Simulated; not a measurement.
# 1T-ZrSe₂ 4 layers: how its atoms lie

1T-ZrSe₂ 4 layers; a = 3.740 Å in the plane. The picture shows the structure after relaxing cell and atoms with PBE with D3(BJ) dispersion.

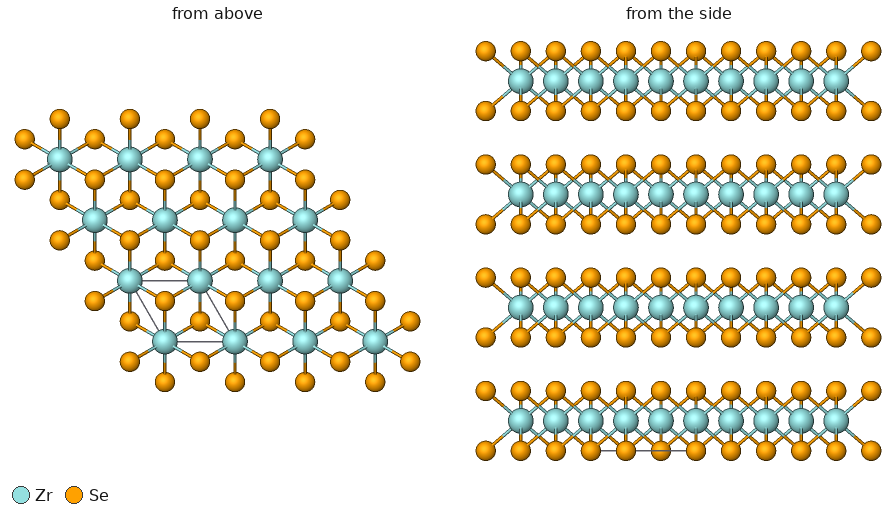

Four layers lie on one another. The gap between them, from the highest nuclei of one to the lowest of the next, measures 2.84 or 2.85 Å, and no bonds cross it. The closest atoms on its two sides are 3.58 Å apart. Around each Zr lie six Se, at the corners of an octahedron, 2.69 Å away. Seen from above, the upper and lower neighbours of Zr show at different places, turned by about 60°, which tells the octahedron from a prism.

Cost of the run (cell relaxation, PBE-D3(BJ), ZrSe2, 12 atoms, k-mesh 12×12×1, cutoff 420 eV): 5.7 min of wall time on 4 threads of Intel Xeon Platinum 8375C at 2.90GHz (Ice Lake), shared host.
